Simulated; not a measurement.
## Electronic structure of TaS2 (slab) in real space

```xyz
6
Lattice="3.3439 0.0000 0.0000 -1.6719 2.8959 0.0000 0.0000 0.0000 23.6691" Properties=species:S:1:pos:R:3 pbc="T T T"
Ta    0.0000    0.0000    6.0423
S     0.0000    1.9306    7.5845
S     1.6719    0.9653    4.5000
Ta    2.7865    0.0000   12.4168
S    -0.5573    1.9306   13.9591
S     1.1146    0.9653   10.8745
```

The calculation used DFT PBE+D3(BJ), scalar-relativistic, plane waves, PAW.

In a PAW calculation such maps are meaningful between the atoms, not at the nuclei.

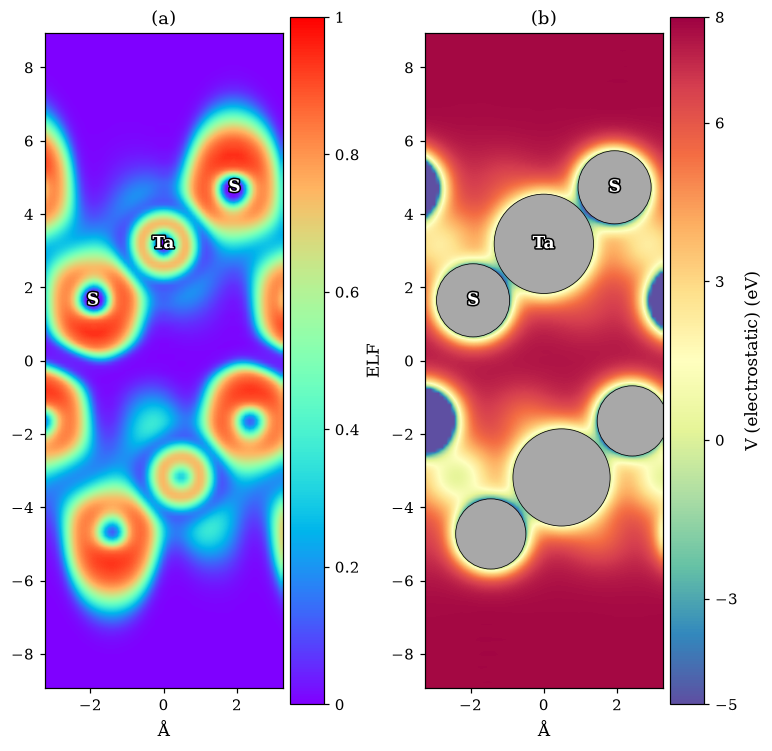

Figure 1. (a) ELF; (b) electrostatic potential energy of an electron on the (110) plane of the calculation cell, a cut from vacuum to vacuum. Grey discs cover the atomic cores in the potential map.

**Interpret the plot.**

The section cuts through Ta and S sites. Atoms just off the plane (Ta, 0.3 Å away and S, 0.3 Å away) can leave unmarked features too. Ta–S (2.47 Å): the ELF peaks at about 0.85 in the valence shell of S, 0.8 Å from its nucleus, and is about 0.40 at the midpoint. The features right at Ta lie inside the PAW spheres, where the map follows smoothed inner orbitals and isn't to be read closely. Outside the cores the potential energy rises away from the atoms and is highest in the vacuum; its zero is arbitrary.

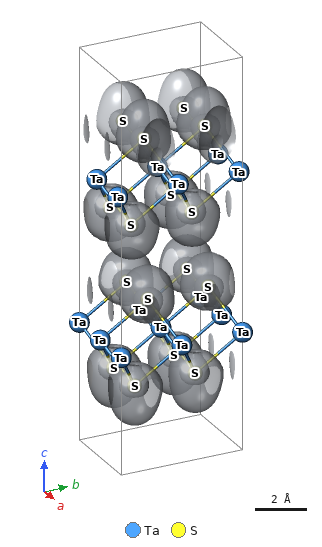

Figure 2. Isosurface of the ELF at 0.75 (grey), seen slightly off an axis. Only the valence region is drawn (cores and ρ < 0.01 e/Å³ removed). Sticks mark near contacts.

**Describe the localisation domains.**

The surface consists of four regions wrapped around S (the valence shell of each), counted in one cell of 6 atoms. Counts are for one cell; the picture repeats the cell along the surface.

**Does the calculation make it a metal, or give it a gap?**

It is gapless in this calculation (a metal or semimetal).

A run of the PBE+D3(BJ) single point behind this (6 atoms in its input) took 54 s (wall time) on one thread of Arm Neoverse V1, with a peak memory of 0.63 GiB. Launch command: `dft run input.yaml --threads 1 --pin off --max-ram 3072MiB --backend cpu --events-out ev --progress --plain --runs-dir out`. The host was shared, so the time is rough. The program was a development build.
